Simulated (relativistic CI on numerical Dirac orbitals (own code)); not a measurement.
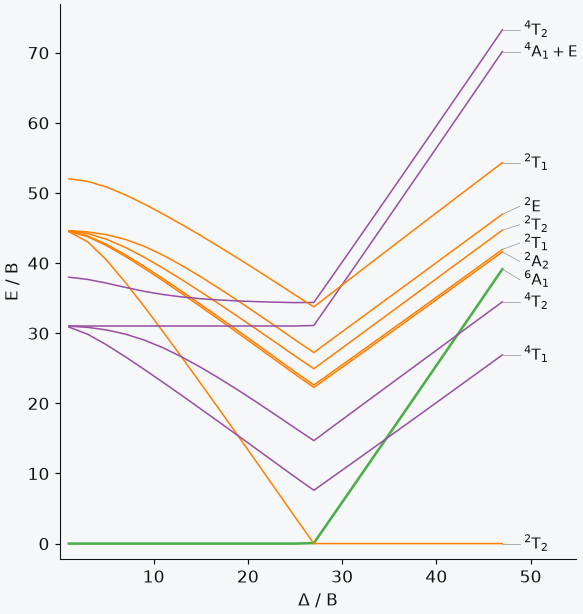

Energies of the terms of d⁵ in an octahedral field as Δ is swept, with B = 1,020 cm⁻¹, C = 4,290 cm⁻¹. Parametric ligand-field model of a d shell (Racah B and C, crystal field, no spin-orbit coupling), computed by exact diagonalisation. Parity subscripts are left off.

### What does the diagram show?

The ground state changes: ⁶A₁ from Δ/B = 1.00, then ²T₂ from Δ/B = 27.0. This is a change of spin, from S = 2.5 to S = 0.5, between Δ/B = 25.0 and Δ/B = 27.0. At Δ/B = 41.0 the lowest spin-allowed transitions from ²T₂ go to ²A₂ at 36,500 cm⁻¹ (274 nm), ²T₁ at 36,800 cm⁻¹ (272 nm) and ²T₂ at 39,500 cm⁻¹ (253 nm).
